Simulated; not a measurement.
C₂H₆AlS: geometry relaxation

The run: geometry relaxation of C₂H₆AlS, multiplicity 2. Method and program: UKS PBE-D4/def2-SVP.

Figures and captions count atoms from 1; the log counts them from 0 in places.

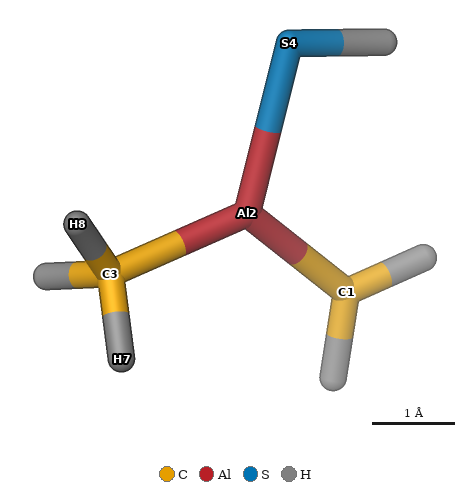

*The input geometry (stick view, seen at a tilt; atoms are numbered from 1 in the order of the input). Sticks mark near contacts.*

### Input
```yaml
crystal:
  periodic: [false, false, false]
  atoms:
    - { symbol: C, position_ang: [-1.393793, 1.112887, -0.480157] }
    - { symbol: Al, position_ang: [0.232624, 0.106787, -0.171175] }
    - { symbol: C, position_ang: [0.372001, -1.436574, 1.028476] }
    - { symbol: S, position_ang: [2.067438, 0.751821, -1.228184] }
    - { symbol: H, position_ang: [-2.366065, 0.870858, -0.006231] }
    - { symbol: H, position_ang: [-1.472534, 1.993406, -1.14783] }
    - { symbol: H, position_ang: [-0.48891, -2.127351, 0.906411] }
    - { symbol: H, position_ang: [1.303057, -2.01672, 0.865898] }
    - { symbol: H, position_ang: [0.368785, -1.105637, 2.089756] }
    - { symbol: H, position_ang: [1.460396, 1.799424, -1.854063] }
magnetization:
  spin_polarized: true
  initial_magnetization: 1
basis:
  gaussian: { orbitals: def2-SVP }
hamiltonian:
  xc: pbe
  dispersion: d4
output:
  forces: true
relax:
  f_tol: 0.003
  max_steps: 120
```

Command:
```bash
dft run input.yaml --threads 1 --pin off --max-ram 2560MiB --backend cpu --events-out ev --progress --plain --runs-dir out
```

### Output
```
The last accepted step is kept in [file] (removed where the run ends without a failure and the disk answers)
Engine: dft, aarch64-unknown-linux-gnu
Functional definition: PBE
  parameter kappa = 0.804
  parameter beta = 0.06672455060314922
  exchange = pbe_x(kappa = kappa, mu = beta*pi^2/3)
  correlation = pbe_c(beta = beta)
1062 factors; their error is unknown
mean field evaluation 1: about -19560.0217 eV, gradient 6.2e1 eV
mean field evaluation 2: about -19391.0351 eV, gradient 1.2e2 eV
mean field evaluation 4: about -19575.4846 eV, gradient 3.7e1 eV
mean field evaluation 8: about -19585.4460 eV, gradient 9.4e-1 eV
mean field evaluation 16: about -19585.4003 eV, gradient 6.3e-4 eV
mean field -19585.40025685 eV, -719.7501839782 hartree, gradient 4.7e-5 eV, S^2 0.752913; 0 other end points of the search recorded, 0 dependent functions left out
the calculation of the forces begins
reference -19585.40029415 eV, -719.7501853488 hartree; 24, 23 occupied and 70, 71 virtual orbitals, 1062 factors
relax step   1: F+E_penalty+E_count = -19585.58864354 eV  Δ(F+E_penalty+E_count) = +0.000e0 eV  max|allowed force component| = 2.157e-2 eV/Å  Δτ_max = 0.0000 Å  (32 SCF iters, accepted)
these checks for a lower state are left out or cut short: starts, cluster_reference, orbital_swaps, neighbouring_geometries, increment
1062 factors; their error is unknown
mean field -19585.40029713 eV, -719.7501854584 hartree, gradient 1.4e-5 eV, S^2 0.752910; 0 other end points of the search recorded, 0 dependent functions left out
[... from here on the field's lines of each further geometry are left out, up to the last ...]
relax step   2: F+E_penalty+E_count = -19585.58868795 eV  Δ(F+E_penalty+E_count) = -4.441e-5 eV  max|allowed force component| = 6.385e-3 eV/Å  Δτ_max = 0.0059 Å  (26 SCF iters, accepted)
relax step   3: F+E_penalty+E_count = -19585.58871315 eV  Δ(F+E_penalty+E_count) = -2.520e-5 eV  max|allowed force component| = 8.189e-3 eV/Å  Δτ_max = 0.0058 Å  (25 SCF iters, accepted)
relax step   4: F+E_penalty+E_count = -19585.58872707 eV  Δ(F+E_penalty+E_count) = -1.392e-5 eV  max|allowed force component| = 9.806e-3 eV/Å  Δτ_max = 0.0038 Å  (24 SCF iters, accepted)
relax step   5: F+E_penalty+E_count = -19585.58878226 eV  Δ(F+E_penalty+E_count) = -5.519e-5 eV  max|allowed force component| = 1.341e-2 eV/Å  Δτ_max = 0.0241 Å  (31 SCF iters, accepted)
relax step   6: F+E_penalty+E_count = -19585.58881316 eV  Δ(F+E_penalty+E_count) = -3.090e-5 eV  max|allowed force component| = 1.916e-2 eV/Å  Δτ_max = 0.0147 Å  (31 SCF iters, accepted)
relax step   7: F+E_penalty+E_count = -19585.58885045 eV  Δ(F+E_penalty+E_count) = -3.728e-5 eV  max|allowed force component| = 2.818e-2 eV/Å  Δτ_max = 0.0132 Å  (25 SCF iters, accepted)
relax step   8: F+E_penalty+E_count = -19585.58889137 eV  Δ(F+E_penalty+E_count) = -4.092e-5 eV  max|allowed force component| = 2.782e-2 eV/Å  Δτ_max = 0.0106 Å  (25 SCF iters, accepted)
relax step   9: F+E_penalty+E_count = -19585.58891920 eV  Δ(F+E_penalty+E_count) = -2.783e-5 eV  max|allowed force component| = 3.156e-2 eV/Å  Δτ_max = 0.0281 Å  (30 SCF iters, accepted)
relax step  10: F+E_penalty+E_count = -19585.58793682 eV  Δ(F+E_penalty+E_count) = +9.824e-4 eV  max|allowed force component| = 1.024e-1 eV/Å  Δτ_max = 0.0642 Å  (29 SCF iters, rejected (line search))
relax step  11: F+E_penalty+E_count = -19585.58898915 eV  Δ(F+E_penalty+E_count) = -6.996e-5 eV  max|allowed force component| = 2.194e-2 eV/Å  Δτ_max = 0.0076 Å  (24 SCF iters, accepted)
relax step  12: F+E_penalty+E_count = -19585.58902243 eV  Δ(F+E_penalty+E_count) = -3.327e-5 eV  max|allowed force component| = 1.430e-2 eV/Å  Δτ_max = 0.0107 Å  (24 SCF iters, accepted)
relax step  13: F+E_penalty+E_count = -19585.58906891 eV  Δ(F+E_penalty+E_count) = -4.649e-5 eV  max|allowed force component| = 9.981e-3 eV/Å  Δτ_max = 0.0231 Å  (30 SCF iters, accepted)
relax step  14: F+E_penalty+E_count = -19585.58909667 eV  Δ(F+E_penalty+E_count) = -2.776e-5 eV  max|allowed force component| = 1.393e-2 eV/Å  Δτ_max = 0.0241 Å  (31 SCF iters, accepted)
relax step  15: F+E_penalty+E_count = -19585.58911631 eV  Δ(F+E_penalty+E_count) = -1.964e-5 eV  max|allowed force component| = 9.846e-3 eV/Å  Δτ_max = 0.0097 Å  (24 SCF iters, accepted)
relax step  16: F+E_penalty+E_count = -19585.58912852 eV  Δ(F+E_penalty+E_count) = -1.221e-5 eV  max|allowed force component| = 8.539e-3 eV/Å  Δτ_max = 0.0187 Å  (31 SCF iters, accepted)
relax step  17: F+E_penalty+E_count = -19585.58907164 eV  Δ(F+E_penalty+E_count) = +5.688e-5 eV  max|allowed force component| = 2.013e-2 eV/Å  Δτ_max = 0.0218 Å  (30 SCF iters, rejected (line search))
relax step  18: F+E_penalty+E_count = -19585.58914358 eV  Δ(F+E_penalty+E_count) = -1.506e-5 eV  max|allowed force component| = 6.710e-3 eV/Å  Δτ_max = 0.0105 Å  (25 SCF iters, accepted)
relax step  19: F+E_penalty+E_count = -19585.58914874 eV  Δ(F+E_penalty+E_count) = -5.165e-6 eV  max|allowed force component| = 6.704e-3 eV/Å  Δτ_max = 0.0126 Å  (25 SCF iters, accepted)
relax step  20: F+E_penalty+E_count = -19585.58915210 eV  Δ(F+E_penalty+E_count) = -3.355e-6 eV  max|allowed force component| = 7.394e-3 eV/Å  Δτ_max = 0.0082 Å  (24 SCF iters, accepted)
relax step  21: F+E_penalty+E_count = -19585.58915538 eV  Δ(F+E_penalty+E_count) = -3.284e-6 eV  max|allowed force component| = 7.657e-3 eV/Å  Δτ_max = 0.0070 Å  (23 SCF iters, accepted)
relax step  22: F+E_penalty+E_count = -19585.58915781 eV  Δ(F+E_penalty+E_count) = -2.430e-6 eV  max|allowed force component| = 5.932e-3 eV/Å  Δτ_max = 0.0059 Å  (24 SCF iters, accepted)
relax step  23: F+E_penalty+E_count = -19585.58915266 eV  Δ(F+E_penalty+E_count) = +5.149e-6 eV  max|allowed force component| = 6.848e-3 eV/Å  Δτ_max = 0.0113 Å  (23 SCF iters, rejected (line search))
relax step  24: F+E_penalty+E_count = -19585.58913534 eV  Δ(F+E_penalty+E_count) = +2.247e-5 eV  max|allowed force component| = 1.340e-2 eV/Å  Δτ_max = 0.0044 Å  (24 SCF iters, rejected (line search))
the calculation of the forces begins
reference -19585.40083465 eV, -719.7502052118 hartree; 24, 23 occupied and 70, 71 virtual orbitals, 1062 factors
relax step  25: F+E_penalty+E_count = -19585.58916138 eV  Δ(F+E_penalty+E_count) = -3.569e-6 eV  max|allowed force component| = 3.045e-4 eV/Å  Δτ_max = 0.0010 Å  (23 SCF iters, accepted)
1062 factors; their error is unknown
mean field evaluation 192: about -19585.4008 eV, gradient 3.1e-4 eV
```

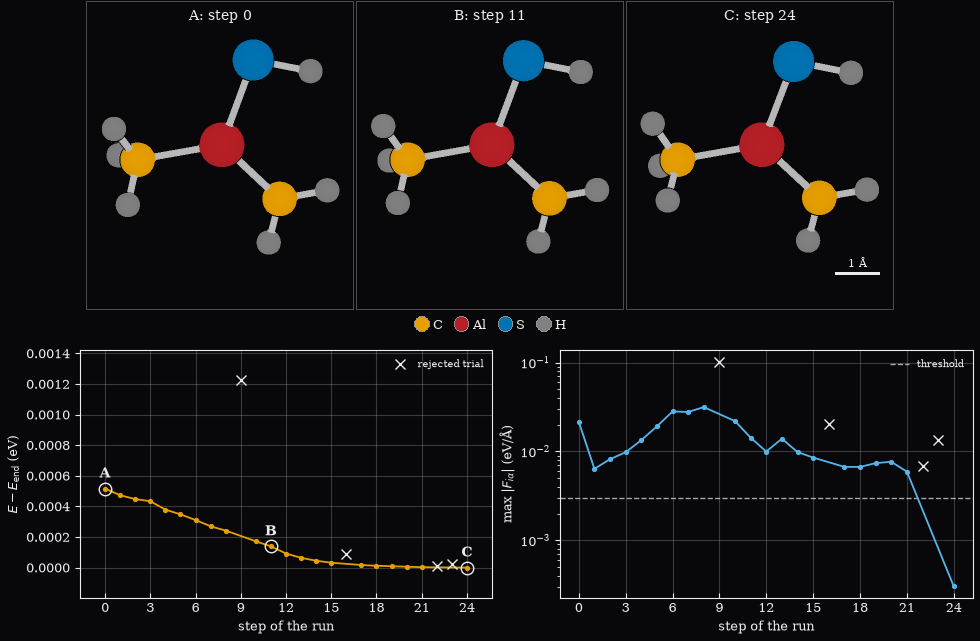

*Frames of the relaxation (ball-and-stick view, seen at a tilt) above the curves, on which the letters mark them (the first geometry is step 0 here and step 1 in the log).*

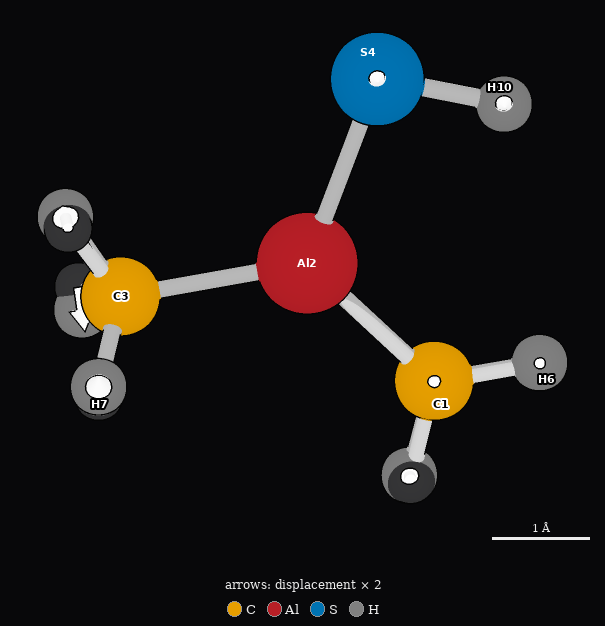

*Start (faint) and end (solid) with the displacements as white arrows, magnified 2 times (ball-and-stick view, seen at a tilt). The two geometries are laid on each other by the best rigid fit.*

The largest moves after the best rigid fit, 0.24 Å, are those of H7 and H9. By element the largest moves are H 0.24 Å, S 0.09 Å, C 0.05 Å. Al stays in place. Over 24 geometry steps the energy falls by 0.001 eV. The largest force component goes from 0.022 to 0.0003 eV/Å. The line search rejected the trial steps at points 9, 16, 22, 23 (counted from 0) and went back. (Atoms are counted from 1 in the order of the input.)

```
mean field -19585.40079754 eV, -719.7502038480 hartree, gradient 1.4e-5 eV, S^2 0.752910; 1 other end points of the search recorded, 0 dependent functions left out
the calculation of the forces begins
reference -19585.40083465 eV, -719.7502052118 hartree; 24, 23 occupied and 70, 71 virtual orbitals, 1062 factors
Total energy: -19585.58919849 eV, -719.7571274555 hartree
Atom 0 at    -1.378353     1.144308    -0.437935 Å, force     0.000016    -0.000029     0.000010 eV/Å
Atom 1 at     0.236114     0.107302    -0.171832 Å, force    -0.000145     0.000304     0.000009 eV/Å
Atom 2 at     0.373398    -1.435649     1.028444 Å, force     0.000058    -0.000104     0.000053 eV/Å
Atom 3 at     2.047879     0.701726    -1.295840 Å, force     0.000086    -0.000088     0.000029 eV/Å
Atom 4 at    -2.337408     0.931436     0.073529 Å, force     0.000040    -0.000016     0.000090 eV/Å
Atom 5 at    -1.463101     2.017521    -1.113252 Å, force    -0.000010    -0.000038    -0.000090 eV/Å
Atom 6 at    -0.349599    -2.228701     0.740756 Å, force     0.000162     0.000002    -0.000024 eV/Å
Atom 7 at     1.386375    -1.886386     1.029188 Å, force    -0.000082    -0.000118    -0.000078 eV/Å
Atom 8 at     0.130264    -1.148628     2.073888 Å, force    -0.000081     0.000106    -0.000027 eV/Å
Atom 9 at     1.437431     1.745971    -1.924045 Å, force    -0.000043    -0.000019     0.000031 eV/Å
Dipole moment:    -0.329876     0.065548     0.064097 e Å
```

### Trajectory as extended XYZ (Å, eV, eV/Å), 10 of the 25 frames kept, from step=1 to step=25
```
10
Properties=species:S:1:pos:R:3:forces:R:3 step=1 energy=-19585.58864
C    -1.3938    1.1129   -0.4802   -0.0150   0.0075  -0.0010
Al    0.2326    0.1068   -0.1712   -0.0030   0.0004  -0.0018
C     0.3720   -1.4366    1.0285    0.0003   0.0010   0.0024
S     2.0674    0.7518   -1.2282    0.0032  -0.0006  -0.0011
H    -2.3661    0.8709   -0.0062    0.0216   0.0111  -0.0150
H    -1.4725    1.9934   -1.1478   -0.0056  -0.0178   0.0167
H    -0.4889   -2.1274    0.9064    0.0043   0.0026   0.0003
H     1.3031   -2.0167    0.8659   -0.0025   0.0011   0.0026
H     0.3688   -1.1056    2.0898   -0.0011  -0.0043  -0.0040
H     1.4604    1.7994   -1.8541   -0.0020  -0.0010   0.0009
10
Properties=species:S:1:pos:R:3:forces:R:3 step=4 energy=-19585.58873
C    -1.3918    1.1151   -0.4777    0.0080  -0.0042   0.0004
Al    0.2337    0.1068   -0.1714    0.0004  -0.0002   0.0000
C     0.3723   -1.4363    1.0287    0.0029   0.0014   0.0024
S     2.0669    0.7494   -1.2329   -0.0021  -0.0008  -0.0002
H    -2.3638    0.8733   -0.0059   -0.0098  -0.0049   0.0074
H    -1.4716    1.9973   -1.1414    0.0026   0.0083  -0.0067
H    -0.4815   -2.1336    0.8957   -0.0008  -0.0015  -0.0016
H     1.3094   -2.0094    0.8766   -0.0002   0.0004  -0.0009
H     0.3538   -1.1079    2.0904   -0.0022   0.0008  -0.0003
H     1.4557    1.7944   -1.8593    0.0012   0.0006  -0.0005
10
Properties=species:S:1:pos:R:3:forces:R:3 step=6 energy=-19585.58881
C    -1.3890    1.1188   -0.4715    0.0026   0.0004   0.0071
Al    0.2350    0.1070   -0.1706   -0.0015   0.0029  -0.0092
C     0.3723   -1.4363    1.0292    0.0057  -0.0106   0.0158
S     2.0632    0.7425   -1.2451    0.0037  -0.0034   0.0018
H    -2.3596    0.8798    0.0045   -0.0109  -0.0074   0.0076
H    -1.4693    2.0032   -1.1321    0.0051   0.0081  -0.0106
H    -0.4635   -2.1506    0.8685    0.0141   0.0108   0.0011
H     1.3251   -1.9900    0.9018   -0.0155   0.0071   0.0027
H     0.3153   -1.1126    2.0916   -0.0006  -0.0061  -0.0192
H     1.4534    1.7871   -1.8734   -0.0027  -0.0019   0.0029
10
Properties=species:S:1:pos:R:3:forces:R:3 step=9 energy=-19585.58892
C    -1.3879    1.1243   -0.4638   -0.0080   0.0124   0.0106
Al    0.2347    0.1069   -0.1729    0.0018  -0.0053  -0.0017
C     0.3730   -1.4356    1.0278   -0.0034  -0.0204   0.0216
S     2.0607    0.7300   -1.2578   -0.0029   0.0019  -0.0002
H    -2.3536    0.8957    0.0292    0.0122   0.0024  -0.0121
H    -1.4694    2.0053   -1.1299   -0.0030  -0.0111   0.0036
H    -0.4353   -2.1730    0.8314    0.0242   0.0190   0.0070
H     1.3454   -1.9619    0.9346   -0.0248   0.0124   0.0041
H     0.2642   -1.1187    2.0886    0.0028  -0.0117  -0.0316
H     1.4512    1.7759   -1.8842    0.0012   0.0003  -0.0013
10
Properties=species:S:1:pos:R:3:forces:R:3 step=12 energy=-19585.58902
C    -1.3856    1.1291   -0.4578   -0.0045  -0.0031  -0.0031
Al    0.2350    0.1067   -0.1727   -0.0003   0.0007   0.0031
C     0.3730   -1.4361    1.0278   -0.0008  -0.0097   0.0105
S     2.0585    0.7265   -1.2636   -0.0008   0.0000  -0.0009
H    -2.3515    0.9004    0.0342    0.0072   0.0047  -0.0036
H    -1.4685    2.0054   -1.1297   -0.0014  -0.0031   0.0058
H    -0.4245   -2.1813    0.8196    0.0105   0.0087   0.0024
H     1.3513   -1.9525    0.9472   -0.0113   0.0059   0.0009
H     0.2463   -1.1223    2.0869    0.0008  -0.0047  -0.0143
H     1.4489    1.7729   -1.8890    0.0005   0.0004  -0.0007
10
Properties=species:S:1:pos:R:3:forces:R:3 step=14 energy=-19585.58910
C    -1.3828    1.1347   -0.4505    0.0096  -0.0069   0.0011
Al    0.2355    0.1060   -0.1729   -0.0060   0.0028  -0.0002
C     0.3731   -1.4366    1.0279    0.0009  -0.0071   0.0096
S     2.0537    0.7170   -1.2775    0.0021  -0.0010   0.0004
H    -2.3455    0.9138    0.0505   -0.0026   0.0014   0.0001
H    -1.4656    2.0093   -1.1241   -0.0027   0.0023  -0.0001
H    -0.3966   -2.2017    0.7887    0.0107   0.0096   0.0027
H     1.3667   -1.9273    0.9796   -0.0133   0.0053   0.0010
H     0.2002   -1.1306    2.0826    0.0021  -0.0063  -0.0139
H     1.4442    1.7643   -1.9014   -0.0009  -0.0002  -0.0006
10
Properties=species:S:1:pos:R:3:forces:R:3 step=17 energy=-19585.58907 accepted=F
C    -1.3787    1.1438   -0.4380    0.0076  -0.0201  -0.0178
Al    0.2358    0.1063   -0.1727    0.0020   0.0082   0.0082
C     0.3734   -1.4362    1.0281   -0.0011   0.0047  -0.0024
S     2.0499    0.7058   -1.2906   -0.0029  -0.0012  -0.0007
H    -2.3406    0.9248    0.0646   -0.0078   0.0012   0.0125
H    -1.4643    2.0137   -1.1171    0.0015   0.0135  -0.0008
H    -0.3647   -2.2205    0.7552    0.0037  -0.0012   0.0029
H     1.3811   -1.8987    1.0135   -0.0052  -0.0013   0.0018
H     0.1515   -1.1416    2.0764    0.0015  -0.0042  -0.0034
H     1.4397    1.7515   -1.9165    0.0006   0.0005  -0.0003
10
Properties=species:S:1:pos:R:3:forces:R:3 step=20 energy=-19585.58915
C    -1.3791    1.1425   -0.4397    0.0015  -0.0004  -0.0020
Al    0.2360    0.1066   -0.1723   -0.0006   0.0016  -0.0007
C     0.3735   -1.4362    1.0284   -0.0031   0.0074  -0.0024
S     2.0490    0.7039   -1.2931   -0.0023  -0.0001   0.0012
H    -2.3395    0.9280    0.0686    0.0005  -0.0012   0.0017
H    -1.4631    2.0164   -1.1142    0.0007   0.0005  -0.0002
H    -0.3583   -2.2241    0.7492    0.0029  -0.0008   0.0020
H     1.3835   -1.8933    1.0203   -0.0013  -0.0028   0.0018
H     0.1424   -1.1440    2.0752    0.0014  -0.0042  -0.0008
H     1.4386    1.7493   -1.9194    0.0003   0.0000  -0.0006
10
Properties=species:S:1:pos:R:3:forces:R:3 step=22 energy=-19585.58916
C    -1.3784    1.1440   -0.4378   -0.0025   0.0029  -0.0010
Al    0.2361    0.1069   -0.1720    0.0019   0.0005  -0.0004
C     0.3735   -1.4359    1.0285   -0.0018   0.0059  -0.0039
S     2.0480    0.7016   -1.2959   -0.0019  -0.0002   0.0007
H    -2.3378    0.9312    0.0730    0.0012  -0.0017   0.0009
H    -1.4629    2.0179   -1.1123    0.0014  -0.0007  -0.0004
H    -0.3498   -2.2286    0.7408    0.0008  -0.0022   0.0011
H     1.3866   -1.8862    1.0290    0.0002  -0.0024   0.0014
H     0.1303   -1.1479    2.0736    0.0007  -0.0019   0.0015
H     1.4376    1.7459   -1.9241    0.0001  -0.0003   0.0002
10
Properties=species:S:1:pos:R:3:forces:R:3 step=25 energy=-19585.58916
C    -1.3784    1.1443   -0.4379    0.0000   0.0000   0.0000
Al    0.2361    0.1073   -0.1718   -0.0001   0.0003   0.0000
C     0.3734   -1.4356    1.0284    0.0001  -0.0001   0.0001
S     2.0479    0.7017   -1.2958    0.0001  -0.0001   0.0000
H    -2.3374    0.9314    0.0735    0.0000   0.0000   0.0001
H    -1.4631    2.0175   -1.1133    0.0000   0.0000  -0.0001
H    -0.3496   -2.2287    0.7408    0.0002   0.0000   0.0000
H     1.3864   -1.8864    1.0292   -0.0001  -0.0001  -0.0001
H     0.1303   -1.1486    2.0739   -0.0001   0.0001   0.0000
H     1.4374    1.7460   -1.9240    0.0000   0.0000   0.0000
```

### Results in brief

```tsv
quantity	value
outcome	converged
total energy	−19585.5892 eV
mean-field energy	−19585.4008 eV
⟨S²⟩	0.753
largest force (length of the vector) at the end	under 0.001 eV/Å
hardware	1 thread of Arm Neoverse V1, 24 GiB of memory available, shared host
wall time	2.1 min
peak memory	0.15 GiB
```
